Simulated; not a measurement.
Molecular dynamics of CH₆ClNSi₂ (part 4 of 6)

CH₆ClNSi₂, SMILES C=N[SiH]([SiH3])Cl; RKS r2SCAN-D4/STO-3G. It belongs to a series of runs on one base structure; here: dynamics from the start.

Geometry of the input (Å):
```
C  -1.7238  1.4768  0.4926
N  -1.4225  0.2096  0.4878
Si -0.1777  -0.3456  -0.7015
Si 1.6100  -1.2125  0.3871
Cl 0.4345  1.2377  -1.9881
H  -2.4822  1.8415  1.2142
H  -1.2937  2.2583  -0.1742
H  -0.8522  -1.3036  -1.5603
H  2.5503  -1.7481  -0.5706
H  2.2614  -0.1941  1.1775
H  1.1613  -2.2771  1.2561
```

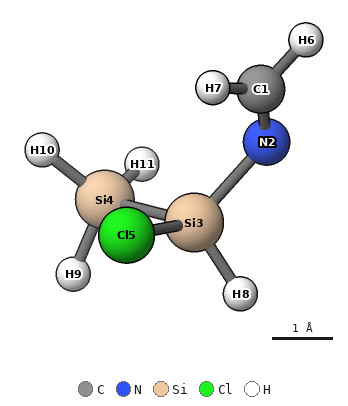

Figure 1. The geometry at step 161 of the log (ball-and-stick view, seen at an oblique angle; atoms are numbered from 1 in the order of the input).

**Trajectory as extended XYZ, continued**
```
11
Properties=species:S:1:pos:R:3:forces:R:3 step=90 time_fs=45.0 energy=-30549.78433 temperature=92.1
C    -1.7292    1.4527    0.6516    0.0782  -1.1432  -0.2140
N    -1.5237    0.1726    0.4340   -0.2151   1.0441   0.2366
Si   -0.2242   -0.3493   -0.6928    0.0451   0.2540  -0.5691
Si    1.5956   -1.1472    0.3570    1.0306  -0.0589  -0.1951
Cl    0.5218    1.2036   -2.0127   -0.3987  -0.4301   0.4427
H    -2.5468    1.7597    1.3111   -0.4333  -0.0937   0.4925
H    -1.1981    2.3174    0.2347    0.5224   0.2674  -0.5131
H    -0.8832   -1.3328   -1.5402    0.0702   0.1515  -0.0565
H     2.3938   -1.8921   -0.6440   -0.4338   0.3990   0.6348
H     2.3641    0.0206    0.8032   -0.2104  -0.5294  -0.0733
H     1.3073   -2.0115    1.4900   -0.0552   0.1392  -0.1855
11
Properties=species:S:1:pos:R:3:forces:R:3 step=96 time_fs=48.0 energy=-30549.74599 temperature=60.7
C    -1.7258    1.4439    0.6526    0.0980   0.8550   0.0368
N    -1.5281    0.1677    0.4309   -0.1758   0.9834   0.2730
Si   -0.2297   -0.3451   -0.6923    0.1526   0.0094  -0.7515
Si    1.5961   -1.1440    0.3549    1.0930  -0.2036   0.2080
Cl    0.5249    1.2018   -2.0127   -0.4185  -0.3990   0.4377
H    -2.5352    1.7659    1.3700    0.4346  -0.4333  -0.3950
H    -1.1715    2.3540    0.2148   -0.4348  -1.2259   0.2113
H    -0.8787   -1.3377   -1.5425    0.0952   0.2148  -0.0177
H     2.4052   -1.9186   -0.6243   -0.5454   0.5241   0.6679
H     2.3723    0.0319    0.8000   -0.3247  -0.7105  -0.1597
H     1.2979   -2.0020    1.5126    0.0259   0.3857  -0.5107
11
Properties=species:S:1:pos:R:3:forces:R:3 step=101 time_fs=50.5 energy=-30549.82539 temperature=129.1
C    -1.7224    1.4398    0.6536   -0.0852   0.4824   0.3297
N    -1.5326    0.1682    0.4295   -0.0509   0.5154   0.2133
Si   -0.2339   -0.3415   -0.6936    0.3414   0.0158  -0.6566
Si    1.5990   -1.1417    0.3536   -0.1245   0.0481   0.4545
Cl    0.5266    1.1995   -2.0119   -0.4140  -0.3320   0.4059
H    -2.5046    1.7462    1.4007    0.3076  -0.2259  -0.4140
H    -1.1698    2.3175    0.2058   -0.2128  -0.5589   0.0427
H    -0.8693   -1.3285   -1.5463   -0.0094   0.0707  -0.1212
H     2.3821   -1.9096   -0.5673    0.1629  -0.1623  -0.2630
H     2.3603   -0.0014    0.7883    0.1706   0.0685   0.1059
H     1.2907   -1.9714    1.5017   -0.0856   0.0782  -0.0972
11
Properties=species:S:1:pos:R:3:forces:R:3 step=107 time_fs=53.5 energy=-30549.75069 temperature=67.7
C    -1.7188    1.4367    0.6568   -0.0507  -1.0441   0.2451
N    -1.5382    0.1714    0.4290    0.1397  -0.3212   0.1012
Si   -0.2381   -0.3371   -0.6970    0.4787   0.0324  -0.5162
Si    1.6019   -1.1388    0.3532   -1.0280   0.3688   0.2416
Cl    0.5278    1.1960   -2.0100   -0.3865  -0.2067   0.3405
H    -2.4522    1.7094    1.4135   -0.6214   0.4053   0.4107
H    -1.1764    2.2445    0.1919    0.5887   1.1669  -0.5848
H    -0.8591   -1.3127   -1.5608   -0.1084  -0.0802  -0.1876
H     2.3697   -1.9146   -0.5221    0.6570  -0.6844  -0.9017
H     2.3615   -0.0325    0.7838    0.5844   0.7416   0.3185
H     1.2741   -1.9314    1.4853   -0.2535  -0.3784   0.5328
11
Properties=species:S:1:pos:R:3:forces:R:3 step=113 time_fs=56.5 energy=-30549.81397 temperature=122.5
C    -1.7153    1.4286    0.6616    0.3747   0.8213  -0.0927
N    -1.5430    0.1726    0.4291    0.3339  -1.0738  -0.0252
Si   -0.2409   -0.3326   -0.7021    0.3643  -0.2125  -0.5527
Si    1.6023   -1.1348    0.3536    0.2435   0.0026   0.0062
Cl    0.5281    1.1920   -2.0073   -0.3466  -0.0384   0.2568
H    -2.4408    1.7020    1.4501   -0.1420   0.3896  -0.1206
H    -1.1489    2.2458    0.1418   -0.3879   0.0782   0.3550
H    -0.8568   -1.3017   -1.5896   -0.0351   0.0155  -0.0111
H     2.4019   -1.9665   -0.5405   -0.2685   0.2393   0.1382
H     2.4046   -0.0126    0.8018   -0.0586  -0.1170  -0.0587
H     1.2381   -1.9178    1.5061   -0.0777  -0.1048   0.1049
11
Properties=species:S:1:pos:R:3:forces:R:3 step=119 time_fs=59.5 energy=-30549.73413 temperature=56.5
C    -1.7094    1.4255    0.6661    0.1213   1.5851   0.0573
N    -1.5459    0.1677    0.4292    0.3409  -0.8690   0.0505
Si   -0.2425   -0.3288   -0.7090    0.2820  -0.4510  -0.5685
Si    1.6032   -1.1309    0.3541    0.7776  -0.3502   0.3665
Cl    0.5275    1.1878   -2.0039   -0.2852   0.1477   0.1422
H    -2.4412    1.7257    1.4761    0.4671   0.0209  -0.7789
H    -1.1479    2.2601    0.1166   -0.7038  -0.5176   0.7583
H    -0.8576   -1.2893   -1.6197    0.0460   0.1048   0.1694
H     2.4156   -2.0023   -0.5520   -0.7191   0.7145   0.6625
H     2.4447    0.0003    0.8161   -0.5327  -0.6865  -0.3181
H     1.1959   -1.9123    1.5348    0.2060   0.3014  -0.5413
11
Properties=species:S:1:pos:R:3:forces:R:3 step=125 time_fs=62.5 energy=-30549.82013 temperature=131.1
C    -1.7027    1.4319    0.6709   -0.1134  -0.7308  -0.0528
N    -1.5468    0.1578    0.4297    0.1845   0.2162   0.3196
Si   -0.2432   -0.3262   -0.7176    0.4220  -0.4200  -0.3120
Si    1.6061   -1.1278    0.3558   -0.4229  -0.1198   0.5131
Cl    0.5263    1.1840   -2.0002   -0.2028   0.3318  -0.0050
H    -2.4123    1.7545    1.4474   -0.3203   0.0142   0.1363
H    -1.1965    2.2440    0.1453    0.4450   0.6887  -0.3052
H    -0.8555   -1.2697   -1.6372   -0.0210  -0.0462   0.1075
H     2.3755   -1.9854   -0.5154   -0.0493  -0.0120  -0.0587
H     2.4458   -0.0369    0.8068   -0.0975  -0.0301  -0.0717
H     1.1688   -1.8853    1.5239    0.1757   0.1079  -0.2712
11
Properties=species:S:1:pos:R:3:forces:R:3 step=131 time_fs=65.5 energy=-30549.73978 temperature=64.8
C    -1.6963    1.4344    0.6751    0.0968  -0.9906  -0.5229
N    -1.5465    0.1490    0.4321    0.1376   1.0369   0.4125
Si   -0.2427   -0.3249   -0.7272    0.5288  -0.3507   0.0919
Si    1.6077   -1.1249    0.3589   -1.6005   0.3309   0.0904
Cl    0.5245    1.1809   -1.9964   -0.1297   0.5033  -0.1497
H    -2.4071    1.7837    1.4263   -0.5914  -0.1618   0.5138
H    -1.2158    2.2742    0.1561    0.5540   0.2806  -0.3643
H    -0.8554   -1.2541   -1.6462   -0.1117  -0.2266  -0.0264
H     2.3317   -1.9711   -0.4848    0.6738  -0.8334  -0.8493
H     2.4405   -0.0750    0.7921    0.5330   0.8151   0.2654
H     1.1546   -1.8513    1.4939   -0.0907  -0.4037   0.5386
11
Properties=species:S:1:pos:R:3:forces:R:3 step=137 time_fs=68.5 energy=-30549.76504 temperature=87.7
C    -1.6896    1.4312    0.6760   -0.2432   0.8661  -0.3199
N    -1.5452    0.1462    0.4369    0.2691   1.0683   0.2099
Si   -0.2405   -0.3248   -0.7367    0.3307  -0.5280   0.3251
Si    1.6050   -1.1213    0.3622   -0.4892  -0.0560  -0.4052
Cl    0.5223    1.1791   -1.9929   -0.0737   0.6474  -0.2774
H    -2.4419    1.7963    1.4380    0.4431  -0.6192  -0.4572
H    -1.1936    2.3213    0.1421   -0.2082  -1.1593   0.4576
H    -0.8636   -1.2558   -1.6558   -0.0339  -0.1342   0.0585
H     2.3338   -2.0143   -0.5132   -0.0141   0.0386   0.0430
H     2.4716   -0.0557    0.7951    0.0083   0.1390  -0.0034
H     1.1355   -1.8466    1.5022    0.0111  -0.2626   0.3690
11
Properties=species:S:1:pos:R:3:forces:R:3 step=143 time_fs=71.5 energy=-30549.75619 temperature=82.0
C    -1.6845    1.4323    0.6746   -0.4635  -0.0204  -0.0514
N    -1.5422    0.1497    0.4430    0.4441   0.5973  -0.1088
Si   -0.2374   -0.3263   -0.7453    0.0171  -0.7185   0.4914
Si    1.6006   -1.1179    0.3646    0.3828  -0.6007  -0.0688
Cl    0.5200    1.1788   -1.9901   -0.0295   0.7404  -0.3811
H    -2.4490    1.7624    1.4206    0.2420  -0.2089  -0.1774
H    -1.1807    2.2865    0.1580    0.1191  -0.2551   0.0560
H    -0.8745   -1.2684   -1.6600    0.0972   0.0518   0.1968
H     2.3368   -2.0566   -0.5404   -0.5352   0.7745   0.7601
H     2.5035   -0.0243    0.7980   -0.6102  -0.6370  -0.2963
H     1.1188   -1.8616    1.5379    0.3360   0.2767  -0.4203
11
Properties=species:S:1:pos:R:3:forces:R:3 step=149 time_fs=74.5 energy=-30549.77504 temperature=100.3
C    -1.6824    1.4329    0.6727   -0.1597  -1.3023  -0.1638
N    -1.5365    0.1568    0.4485    0.5845  -0.2366  -0.4735
Si   -0.2341   -0.3300   -0.7524   -0.1016  -0.6315   0.8524
Si    1.5970   -1.1161    0.3668   -0.3170  -0.4869   0.2371
Cl    0.5175    1.1803   -1.9882   -0.0129   0.7590  -0.4359
H    -2.4413    1.7128    1.3931   -0.6135   0.5334   0.6785
H    -1.1547    2.2343    0.1765    0.5960   1.0622  -0.4945
H    -0.8783   -1.2784   -1.6491    0.0691   0.0242   0.0985
H     2.3009   -2.0418   -0.5114   -0.0517   0.2207   0.2095
H     2.4901   -0.0387    0.7787   -0.2701  -0.2283  -0.1269
H     1.1281   -1.8570    1.5440    0.2769   0.2860  -0.3813
11
Properties=species:S:1:pos:R:3:forces:R:3 step=155 time_fs=77.5 energy=-30549.74796 temperature=79.7
C    -1.6814    1.4266    0.6696    0.0645   0.8820  -0.0541
N    -1.5270    0.1625    0.4512    0.6232  -1.0428  -0.7624
Si   -0.2310   -0.3356   -0.7570   -0.0808  -0.3915   1.2036
Si    1.5922   -1.1156    0.3696   -1.4112   0.0785  -0.0069
Cl    0.5150    1.1837   -1.9874   -0.0329   0.6927  -0.4209
H    -2.4705    1.7013    1.4084    0.3170   0.3909  -0.2013
H    -1.0921    2.2501    0.1662   -0.5732  -0.1981   0.4347
H    -0.8769   -1.2874   -1.6304   -0.0506  -0.1191  -0.1183
H     2.2631   -2.0122   -0.4681    0.7437  -0.8099  -0.7858
H     2.4571   -0.0684    0.7498    0.5242   0.7412   0.2290
H     1.1588   -1.8316    1.5237   -0.1240  -0.2239   0.4824
11
Properties=species:S:1:pos:R:3:forces:R:3 step=161 time_fs=80.5 energy=-30549.79304 temperature=120.0
C    -1.6802    1.4253    0.6662    0.0284   1.2664   0.2487
N    -1.5138    0.1623    0.4493    0.3676  -0.8972  -0.6784
Si   -0.2282   -0.3426   -0.7579   -0.1364  -0.2778   1.0767
Si    1.5836   -1.1152    0.3723   -0.3123  -0.1554  -0.5171
Cl    0.5124    1.1888   -1.9875   -0.0677   0.5470  -0.3538
H    -2.4781    1.7227    1.4116    0.6841   0.0659  -0.5704
H    -1.0695    2.2587    0.1851   -0.7499  -0.4277   0.4350
H    -0.8787   -1.3051   -1.6200   -0.0272  -0.0456  -0.1156
H     2.2781   -2.0379   -0.4786    0.2264  -0.1419  -0.1684
H     2.4598   -0.0455    0.7362    0.1930   0.3309   0.0812
H     1.1817   -1.8216    1.5388   -0.2061  -0.2647   0.5620
11
Properties=species:S:1:pos:R:3:forces:R:3 step=167 time_fs=83.5 energy=-30549.77724 temperature=110.3
C    -1.6786    1.4314    0.6642    0.2859  -1.0681  -0.0245
N    -1.4981    0.1570    0.4434   -0.1379   0.1221  -0.2584
Si   -0.2258   -0.3505   -0.7557   -0.2069  -0.2290   0.5714
Si    1.5740   -1.1153    0.3737    1.1167  -0.7002  -0.0284
Cl    0.5096    1.1954   -1.9885   -0.1068   0.3489  -0.2511
H    -2.4390    1.7529    1.3769   -0.5078   0.0739   0.4987
H    -1.1003    2.2429    0.2335    0.4690   0.8484  -0.6165
H    -0.8822   -1.3258   -1.6183    0.0925   0.1651   0.0398
H     2.3120   -2.0753   -0.5030   -0.5133   0.7648   0.6796
H     2.4763    0.0026    0.7285   -0.5549  -0.6103  -0.2082
H     1.1897   -1.8298    1.5945    0.0635   0.2845  -0.4022
11
Properties=species:S:1:pos:R:3:forces:R:3 step=173 time_fs=86.5 energy=-30549.80322 temperature=134.7
C    -1.6747    1.4318    0.6620    0.6109  -0.5957  -0.2350
N    -1.4831    0.1522    0.4357   -0.5222   0.9164   0.1202
Si   -0.2239   -0.3593   -0.7516   -0.0969  -0.0145   0.1770
Si    1.5673   -1.1174    0.3751    0.8705  -0.5926   0.5282
Cl    0.5064    1.2028   -1.9902   -0.1580   0.1319  -0.1146
H    -2.4324    1.7863    1.3748   -0.3842  -0.3462   0.3572
H    -1.1042    2.2819    0.2398    0.1875   0.0185  -0.4460
H    -0.8787   -1.3342   -1.6145    0.0730   0.1614   0.0244
H     2.3090   -2.0566   -0.4776   -0.2773   0.3728   0.3436
H     2.4520    0.0071    0.7056   -0.3863  -0.4239  -0.1197
H     1.2013   -1.8171    1.6220    0.0831   0.3720  -0.6353
11
Properties=species:S:1:pos:R:3:forces:R:3 step=179 time_fs=89.5 energy=-30549.75426 temperature=96.8
C    -1.6668    1.4285    0.6585    0.2903   0.9166   0.0461
N    -1.4710    0.1527    0.4286   -0.6255   1.0065   0.2916
Si   -0.2223   -0.3681   -0.7468    0.1149   0.3392  -0.0307
Si    1.5629   -1.1212    0.3780   -0.4194   0.0690   0.3966
Cl    0.5029    1.2107   -1.9921   -0.2085  -0.0740   0.0323
H    -2.4525    1.7902    1.3979    0.6142  -0.7503  -0.5557
H    -1.0941    2.3218    0.2101   -0.5329  -1.1443   0.1787
H    -0.8699   -1.3302   -1.6098   -0.0717  -0.0364  -0.1430
H     2.2874   -2.0119   -0.4279    0.5956  -0.7999  -0.6875
H     2.3993   -0.0181    0.6739    0.4494   0.6391   0.2050
H     1.2179   -1.7767    1.6035   -0.2064  -0.1656   0.2667
11
Properties=species:S:1:pos:R:3:forces:R:3 step=185 time_fs=92.5 energy=-30549.81848 temperature=154.0
C    -1.6566    1.4299    0.6549    0.0682  -0.4206  -0.0781
N    -1.4626    0.1592    0.4231   -0.5021   0.4923   0.3011
Si   -0.2204   -0.3760   -0.7422    0.1154   0.5395  -0.3718
Si    1.5577   -1.1250    0.3819    0.1772   0.1318  -0.2885
Cl    0.4988    1.2186   -1.9940   -0.2397  -0.2399   0.1598
H    -2.4323    1.7372    1.3852    0.0149  -0.1131   0.0623
H    -1.1197    2.2811    0.1878    0.0976   0.0581  -0.2055
H    -0.8662   -1.3280   -1.6160   -0.0961  -0.0672  -0.1327
H     2.3073   -2.0234   -0.4258    0.2871  -0.4640  -0.3446
H     2.3776    0.0023    0.6569    0.3915   0.5051   0.1930
H     1.2182   -1.7482    1.6046   -0.3140  -0.4220   0.7050
11
Properties=species:S:1:pos:R:3:forces:R:3 step=191 time_fs=95.5 energy=-30549.76483 temperature=112.4
C    -1.6457    1.4285    0.6508   -0.0334  -1.0228  -0.2323
N    -1.4570    0.1685    0.4193   -0.1543  -0.5689   0.1345
Si   -0.2181   -0.3824   -0.7386   -0.1146   0.5097  -0.8281
Si    1.5532   -1.1286    0.3854    1.5601  -0.2734   0.0967
Cl    0.4940    1.2259   -1.9955   -0.2577  -0.3582   0.2611
H    -2.4114    1.6742    1.3786   -0.5713   0.5891   0.6633
H    -1.1384    2.2443    0.1475    0.4585   0.9995  -0.4225
H    -0.8696   -1.3300   -1.6322    0.0286   0.0998   0.0767
H     2.3483   -2.0704   -0.4493   -0.5923   0.5837   0.6119
H     2.3844    0.0589    0.6546   -0.3392  -0.6305  -0.0413
H     1.1948   -1.7497    1.6547    0.0155   0.0719  -0.3201
11
Properties=species:S:1:pos:R:3:forces:R:3 step=197 time_fs=98.5 energy=-30549.73181 temperature=86.5
C    -1.6352    1.4220    0.6451   -0.5235   1.4312  -0.0012
N    -1.4523    0.1745    0.4163    0.1812  -1.4800  -0.0464
Si   -0.2161   -0.3874   -0.7375   -0.2020   0.5313  -1.0098
Si    1.5530   -1.1330    0.3892    1.2407  -0.2707   0.7139
Cl    0.4886    1.2325   -1.9965   -0.2663  -0.4347   0.3300
H    -2.4243    1.6548    1.4142    0.5714   0.4804  -0.4459
H    -1.1291    2.2730    0.0820   -0.4771  -0.4181   0.6712
H    -0.8714   -1.3246   -1.6431    0.0598   0.1121   0.1343
H     2.3462   -2.0764   -0.4283   -0.4706   0.4616   0.4940
H     2.3679    0.0701    0.6507   -0.3105  -0.7067  -0.0307
H     1.1711   -1.7474    1.6825    0.1968   0.2937  -0.8094
11
Properties=species:S:1:pos:R:3:forces:R:3 step=203 time_fs=101.5 energy=-30549.77091 temperature=122.3
C    -1.6281    1.4240    0.6392   -0.6160   1.2140   0.0232
N    -1.4467    0.1721    0.4132    0.1059  -1.0990   0.1473
Si   -0.2147   -0.3906   -0.7395    0.0222   0.7180  -0.9188
Si    1.5562   -1.1381    0.3951   -0.3693   0.2296   0.5550
Cl    0.4824    1.2381   -1.9966   -0.2526  -0.4755   0.3474
H    -2.3981    1.6768    1.4211    0.5185   0.3115  -0.4558
H    -1.1517    2.2781    0.0640   -0.2836  -0.4027   0.5652
H    -0.8691   -1.3112   -1.6444   -0.0573  -0.0952  -0.0333
H     2.3100   -2.0504   -0.3711    0.5000  -0.6719  -0.4989
H     2.3300    0.0291    0.6459    0.4733   0.3834   0.2132
H     1.1610   -1.7244    1.6506   -0.0410  -0.1122   0.0555
11
Properties=species:S:1:pos:R:3:forces:R:3 step=209 time_fs=104.5 energy=-30549.75274 temperature=110.3
C    -1.6250    1.4331    0.6332   -0.1570  -1.3086  -0.2320
N    -1.4405    0.1632    0.4111   -0.2755   0.2047   0.6035
Si   -0.2131   -0.3917   -0.7443    0.2270   0.7666  -0.8975
Si    1.5589   -1.1427    0.4025   -0.4067   0.3491  -0.3767
Cl    0.4755    1.2426   -1.9959   -0.2202  -0.4721   0.3152
H    -2.3362    1.7272    1.3985   -0.6470   0.2376   0.6902
H    -1.1921    2.2597    0.0852    0.7310   0.8859  -0.6431
H    -0.8712   -1.3049   -1.6477   -0.0868  -0.1820  -0.0986
H     2.3088   -2.0729   -0.3483    0.4868  -0.6187  -0.4848
H     2.3281    0.0143    0.6580    0.6433   0.6096   0.2525
H     1.1469   -1.7107    1.6234   -0.2950  -0.4721   0.8711
11
Properties=species:S:1:pos:R:3:forces:R:3 step=215 time_fs=107.5 energy=-30549.80411 temperature=157.2
C    -1.6233    1.4356    0.6256    0.0013  -0.2893  -0.2298
N    -1.4358    0.1552    0.4126   -0.5073   1.0453   0.8112
Si   -0.2110   -0.3906   -0.7521    0.1612   0.5044  -0.9342
Si    1.5607   -1.1464    0.4093    0.8425  -0.1618  -0.1486
Cl    0.4680    1.2460   -1.9944   -0.1820  -0.4158   0.2461
H    -2.3141    1.7936    1.4190   -0.1110  -0.4391   0.0033
H    -1.1828    2.2953    0.0664    0.2808  -0.2901  -0.1469
H    -0.8793   -1.3122   -1.6578    0.0668  -0.0046   0.0672
H     2.3427   -2.1404   -0.3603   -0.4455   0.5935   0.4390
H     2.3741    0.0410    0.6895   -0.1573  -0.5391  -0.0320
H     1.1120   -1.7308    1.6566    0.0505  -0.0035  -0.0754
11
Properties=species:S:1:pos:R:3:forces:R:3 step=221 time_fs=110.5 energy=-30549.74085 temperature=106.8
C    -1.6215    1.4358    0.6164    0.1531   0.8953  -0.0963
N    -1.4341    0.1532    0.4190   -0.4495   1.0422   0.6590
Si   -0.2083   -0.3878   -0.7627    0.0763   0.2871  -0.6316
Si    1.5647   -1.1506    0.4158    0.7181  -0.3661   0.5476
Cl    0.4599    1.2484   -1.9922   -0.1367  -0.3100   0.1425
H    -2.3028    1.8255    1.4409    0.4053  -0.7878  -0.7253
H    -1.1489    2.3108    0.0341   -0.3082  -1.1532   0.4555
H    -0.8822   -1.3205   -1.6629    0.1520   0.1039   0.1378
H     2.3453   -2.1659   -0.3414   -0.5214   0.7183   0.4867
H     2.4115    0.0286    0.7201   -0.4313  -0.8095  -0.1451
H     1.0804   -1.7526    1.6860    0.3423   0.3798  -0.8308
11
Properties=species:S:1:pos:R:3:forces:R:3 step=227 time_fs=113.5 energy=-30549.85665 temperature=209.1
C    -1.6184    1.4407    0.6061    0.4718  -0.7894  -0.2211
N    -1.4351    0.1574    0.4294   -0.1968   0.3992   0.2795
Si   -0.2052   -0.3840   -0.7754    0.1569   0.3053   0.0927
Si    1.5706   -1.1558    0.4238   -0.7388   0.1131   0.3598
Cl    0.4515    1.2501   -1.9898   -0.0860  -0.1592   0.0122
H    -2.2672    1.7982    1.4139   -0.4767  -0.0202   0.2740
H    -1.1328    2.2444    0.0305    0.2154   0.3241  -0.2961
H    -0.8736   -1.3219   -1.6581    0.0434  -0.0311  -0.0348
H     2.3099   -2.1392   -0.2871    0.3369  -0.4251  -0.3913
H     2.4188   -0.0445    0.7410    0.2032   0.2039   0.0748
H     1.0739   -1.7467    1.6545    0.0708   0.0795  -0.1497
```

Time and hardware: the r2SCAN-D4/STO-3G dynamics run behind this (11 atoms in its input) needed 18 min (wall time) on one thread of Intel Xeon at 2.7 GHz, with a peak memory of 0.11 GiB. The command was `dft run input.yaml --threads 1 --pin off --max-ram 2048MiB --backend cpu --events-out ev --progress --plain --runs-dir out`. The host was shared, and the program was a development build.
